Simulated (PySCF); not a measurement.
# Two runs on C$_{4}$H$_{4}$O$_{4}$S

System: C$_{4}$H$_{4}$O$_{4}$S, SMILES O=S(=O)(O)c1ccco1.
Method of run 1: GIAO PBE0/pcSseg-1 NMR shielding, non-relativistic, gas phase (PySCF 2.14.0).

The geometry comes from this level: GFN2-xTB, MD frame at 250 fs, 200 K. Text and figures count atoms from 1; the logs count them from 0 in places.

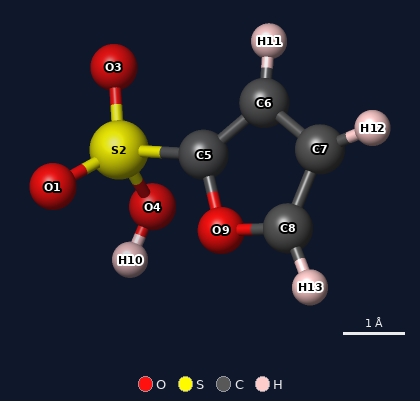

**Figure 1.** The structure as given in the input (ball-and-stick view, seen at a tilt; atoms are numbered from 1 in the order of the input). Bond lengths as drawn: C–C 1.37 to 1.43 Å, C–H 1.05 to 1.13 Å, C–O 1.34 to 1.36 Å, C–S 1.78 Å, H–O 0.96 Å and O–S 1.40 to 1.59 Å.

## Input file, run 1
```
{"job": {"kind": "nmr", "xc": "PBE0", "basis": "pcSseg-1", "pop": false}, "charge": 0, "multiplicity": 1}
O     -2.484100     1.265300     0.655200
S     -2.090900     0.094900    -0.002700
O     -2.645600    -0.230500    -1.291800
O     -2.197200    -1.142900     0.996400
C     -0.326700     0.107100    -0.210100
C      0.519100    -0.270100    -1.213600
C      1.827100    -0.212300    -0.647700
C      1.657600     0.187100     0.700400
O      0.325000     0.240800     0.953600
H     -2.311300    -0.848700     1.901300
H      0.285300    -0.509400    -2.206900
H      2.745900    -0.360500    -1.156600
H      2.357500     0.319200     1.575900
```

The first line tells a small driver script what to run in PySCF; the rest is the geometry in Å.

Command:
```bash
OMP_NUM_THREADS=1 python <driver script> task.json out
```

Hardware: 1 CPU thread, shared host.

## Output (run 1)
```
coarse grid: 12792 points
cycle   1  E = -852.7270886714  dE =  2.640e+00  |g| = 1.268e+00  |ddm| = 3.856e+00
cycle   2  E = -852.1300096980  dE =  5.971e-01  |g| = 2.223e+00  |ddm| = 2.810e+00
cycle   3  E = -852.9970595821  dE = -8.670e-01  |g| = 2.842e-01  |ddm| = 2.039e+00
cycle   4  E = -853.0110042721  dE = -1.394e-02  |g| = 1.139e-01  |ddm| = 3.083e-01
cycle   5  E = -853.0133189302  dE = -2.315e-03  |g| = 3.065e-02  |ddm| = 9.195e-02
cycle   6  E = -853.0134889096  dE = -1.700e-04  |g| = 1.214e-02  |ddm| = 3.142e-02
cycle   7  E = -853.0135156412  dE = -2.673e-05  |g| = 3.040e-03  |ddm| = 1.085e-02
cycle   8  E = -853.0135175457  dE = -1.905e-06  |g| = 7.642e-04  |ddm| = 2.847e-03
final grid: 122904 points
cycle   9  E = -853.1096335508  dE = -2.369e-05  |g| = 1.348e-02  |ddm| = 3.306e-02
cycle  10  E = -853.1095861855  dE =  4.737e-05  |g| = 2.091e-02  |ddm| = 2.414e-02
cycle  11  E = -853.1096657171  dE = -7.953e-05  |g| = 2.479e-03  |ddm| = 1.490e-02
cycle  12  E = -853.1096669997  dE = -1.283e-06  |g| = 4.523e-04  |ddm| = 2.288e-03
cycle  13  E = -853.1096670331  dE = -3.339e-08  |g| = 2.074e-04  |ddm| = 4.824e-04
cycle  14  E = -853.1096670423  dE = -9.160e-09  |g| = 5.696e-05  |ddm| = 2.106e-04
cycle  15  E = -853.1096670428  dE = -5.032e-10  |g| = 2.302e-05  |ddm| = 5.876e-05
converged SCF energy = -853.1096670428

GIAO shielding tensors (ppm)
atom      isotropic    diamagn.    paramagn.     s11        s22        s33       span
  0 O      114.920     398.178    -283.258     84.210    124.178    136.370     52.160
  1 S      219.411    1049.327    -829.916     58.516    170.106    429.610    371.094
  2 O      108.431     397.529    -289.099     70.249    100.910    154.134     83.885
  3 O      129.480     393.128    -263.648     36.586     80.446    271.409    234.823
  4 C       29.161     266.208    -237.047    -27.894     28.209     87.166    115.060
  5 C       65.730     252.831    -187.101    -11.116     41.774    166.533    177.648
  6 C       59.231     257.514    -198.283    -30.044     52.130    155.607    185.651
  7 C       26.730     253.754    -227.024    -59.416     39.690     99.917    159.333
  8 O       19.458     401.417    -381.959   -136.988    -46.680    242.041    379.028
  9 H       26.425      30.380      -3.955     20.852     22.612     35.811     14.959
 10 H       24.720      33.975      -9.255     22.156     24.590     27.414      5.258
 11 H       24.737      31.756      -7.019     22.950     25.206     26.054      3.104
 12 H       22.726      28.759      -6.034     19.788     23.926     24.463      4.675
```

The input of run 2 differs as follows (lines with − go, lines with + come):
```diff
-O     -2.484100     1.265300     0.655200
-S     -2.090900     0.094900    -0.002700
-O     -2.645600    -0.230500    -1.291800
-O     -2.197200    -1.142900     0.996400
-C     -0.326700     0.107100    -0.210100
-C      0.519100    -0.270100    -1.213600
-C      1.827100    -0.212300    -0.647700
-C      1.657600     0.187100     0.700400
-O      0.325000     0.240800     0.953600
-H     -2.311300    -0.848700     1.901300
-H      0.285300    -0.509400    -2.206900
-H      2.745900    -0.360500    -1.156600
-H      2.357500     0.319200     1.575900
+O     -2.394200     1.266300     1.018600
+S     -2.232400     0.038900     0.339000
+O     -2.895200    -0.100400    -0.891800
+O     -2.629800    -1.179600     1.331300
+C     -0.537900    -0.291500    -0.019800
+C      0.042500    -0.315800    -1.236000
+C      1.389900    -0.586700    -0.949100
+C      1.551000    -0.598000     0.391300
+O      0.340900    -0.433500     0.990100
+H     -2.805700    -0.767600     2.149800
+H     -0.371600    -0.209100    -2.196600
+H      2.185700    -0.637200    -1.641400
+H      2.310000    -0.845000     1.048400
```

Predict how the results change.

With the same method and basis, run 2 lies 0.9 kcal/mol lower. The HOMO goes from −7.44 to −7.63 eV. The LUMO goes from −1.11 to −1.06 eV. The dipole moment goes from 4.46 to 3.96 D. Of all shieldings, the largest change is that of O1, by −14.6 ppm. The number of SCF iterations is the same.

## Output (run 2)
```
coarse grid: 12792 points
cycle   1  E = -852.7237381437  dE =  2.858e+00  |g| = 1.279e+00  |ddm| = 3.865e+00
cycle   2  E = -852.1234465313  dE =  6.003e-01  |g| = 2.238e+00  |ddm| = 2.802e+00
cycle   3  E = -852.9992887368  dE = -8.758e-01  |g| = 2.616e-01  |ddm| = 1.982e+00
cycle   4  E = -853.0110517873  dE = -1.176e-02  |g| = 1.134e-01  |ddm| = 2.963e-01
cycle   5  E = -853.0133708459  dE = -2.319e-03  |g| = 2.751e-02  |ddm| = 8.691e-02
cycle   6  E = -853.0135091787  dE = -1.383e-04  |g| = 1.148e-02  |ddm| = 2.881e-02
cycle   7  E = -853.0135344041  dE = -2.523e-05  |g| = 2.981e-03  |ddm| = 1.052e-02
cycle   8  E = -853.0135362274  dE = -1.823e-06  |g| = 6.426e-04  |ddm| = 2.736e-03
final grid: 122904 points
cycle   9  E = -853.1110625691  dE = -2.328e-05  |g| = 1.383e-02  |ddm| = 3.065e-02
cycle  10  E = -853.1110116959  dE =  5.087e-05  |g| = 2.158e-02  |ddm| = 2.535e-02
cycle  11  E = -853.1110968562  dE = -8.516e-05  |g| = 2.573e-03  |ddm| = 1.550e-02
cycle  12  E = -853.1110982404  dE = -1.384e-06  |g| = 4.309e-04  |ddm| = 2.389e-03
cycle  13  E = -853.1110982684  dE = -2.805e-08  |g| = 2.118e-04  |ddm| = 4.736e-04
cycle  14  E = -853.1110982774  dE = -9.020e-09  |g| = 5.356e-05  |ddm| = 2.059e-04
cycle  15  E = -853.1110982779  dE = -4.586e-10  |g| = 2.135e-05  |ddm| = 5.345e-05
converged SCF energy = -853.1110982779

GIAO shielding tensors (ppm)
atom      isotropic    diamagn.    paramagn.     s11        s22        s33       span
  0 O      100.293     399.365    -299.072     66.099    109.663    125.115     59.016
  1 S      222.086    1048.706    -826.620     67.384    188.623    410.251    342.867
  2 O      118.095     397.964    -279.869     95.744    124.610    133.931     38.187
  3 O      128.703     389.894    -261.192     28.167     66.314    291.626    263.459
  4 C       31.013     267.353    -236.340    -26.260     35.343     83.954    110.214
  5 C       67.438     252.989    -185.551    -12.603     48.117    166.801    179.404
  6 C       70.676     257.241    -186.565    -14.754     61.980    164.800    179.554
  7 C       36.044     252.481    -216.437    -44.039     45.988    106.182    150.222
  8 O       30.715     400.077    -369.362   -110.597    -37.483    240.226    350.823
  9 H       27.485      29.900      -2.415     22.761     23.074     36.621     13.859
 10 H       24.632      34.117      -9.484     21.713     24.454     27.730      6.017
 11 H       25.432      31.947      -6.515     23.176     26.030     27.091      3.915
 12 H       24.737      32.360      -7.623     21.816     25.368     27.027      5.211
```

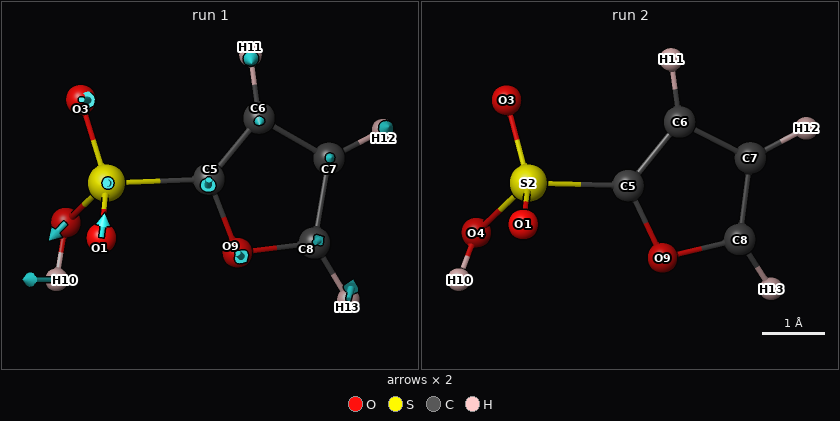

**Figure 2.** The two input geometries at one scale (ball-and-stick view, seen at a tilt). The teal arrows on the first give the shifts of the atoms after the best rigid fit, magnified 2 times. The atom that moves furthest after the best rigid fit is H10 (0.47 Å). By element the largest moves are H 0.47 Å, O 0.32 Å, C 0.24 Å, S 0.13 Å. Among the contacts that change: C8–H13 1.129 → 1.034 Å, C7–C8 1.416 → 1.350 Å, S2–O3 1.441 → 1.405 Å, S2–O4 1.594 → 1.621 Å.

## The two runs side by side

```csv
quantity,run 1,run 2
outcome,converged,converged
total energy (hartree),−853.109667,−853.111098
HOMO (eV),−7.44,−7.63
LUMO (eV),−1.11,−1.06
dipole moment (D),4.46,3.96
shielding of O1 (ppm),114.9,100.3
shielding of S2 (ppm),219.4,222.1
shielding of O3 (ppm),108.4,118.1
shielding of C7 (ppm),59.2,70.7
shielding of C8 (ppm),26.7,36.0
shielding of O9 (ppm),19.5,30.7
shielding of H13 (ppm),22.7,24.7
SCF iterations,15,15
basis functions,180,180
wall time (shared host),83 s,60 s
```

Hardware used for the timed runs behind this: one thread of Intel Xeon at 2.5 GHz. The machines were shared with other jobs.
